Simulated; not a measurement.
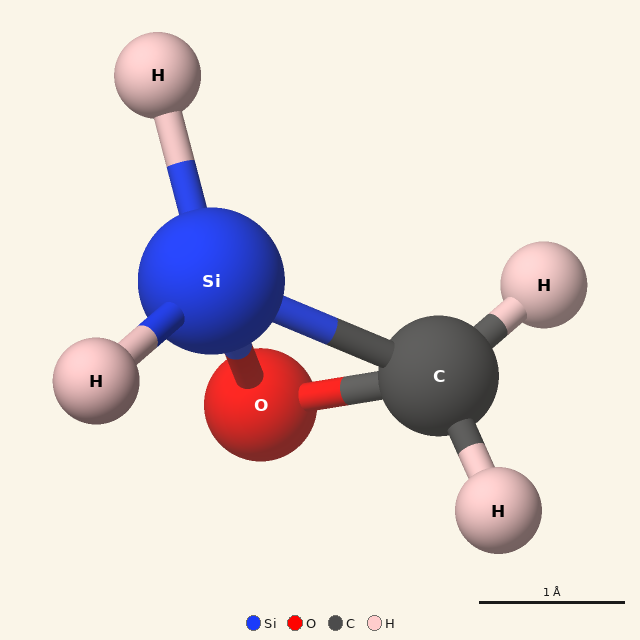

The picture shows a molecular structure as a ball-and-stick model. Every bond is drawn as one stick, whatever its order.

Computed geometry: PBE0-D4/def2-TZVP optimisation.

What does the picture show?

Formula CH₄OSi. The point group is Cs.

The PBE0-D4/def2-TZVP relaxation behind this (7 atoms in its input) needed 6 s (wall time) on 4 threads of Arm Neoverse V2. The host was shared, so the time is rough. The program was a development build.
